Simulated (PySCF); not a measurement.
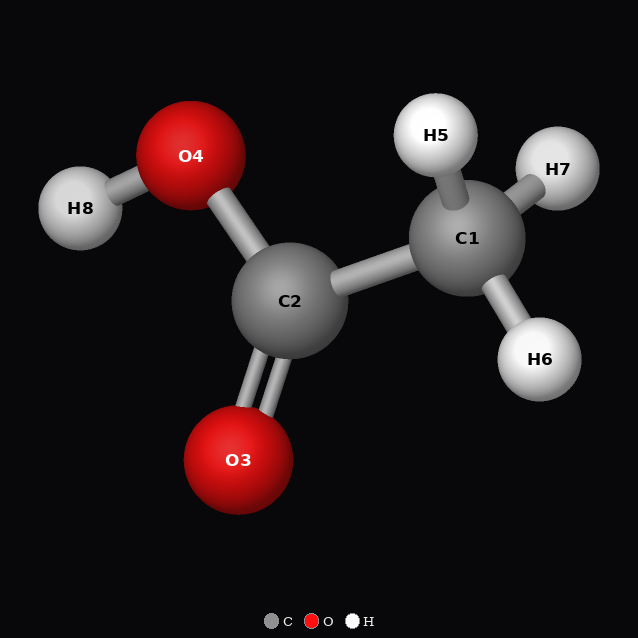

Computed geometry: PBE0-D3(BJ)/def2-SVP optimisation. No frequency run is at hand to confirm it as a minimum. Electric field gradients from the ground-state density, PBE0/pcSseg-1 in acetone (IEF-PCM) (PySCF 2.14.0), non-relativistic apart from any core potentials.

Give the largest field-gradient component, the quadrupole coupling constant and the asymmetry for 17O at O3 (Q = −25.6 mb), 17O at O4 (Q = −25.6 mb), 2H at H5 (Q = 2.86 mb), 2H at H6 (Q = 2.86 mb), 2H at H7 (Q = 2.86 mb), 2H at H8 (Q = 2.86 mb).

| atom | V_zz (a.u.) | e²qQ/h (MHz) | η |
| --- | --- | --- | --- |
| O3 | −1.591 | 9.57 | 0.10 |
| O4 | 1.507 | −9.06 | 0.54 |
| H5 | 0.289 | 0.194 | 0.04 |
| H6 | 0.296 | 0.199 | 0.03 |
| H7 | 0.288 | 0.194 | 0.04 |
| H8 | 0.428 | 0.288 | 0.10 |

Cost: the PBE0/pcSseg-1 NMR shielding run behind this (8 atoms in its input) took 7.6 s (wall time) on one thread (processor not recorded).
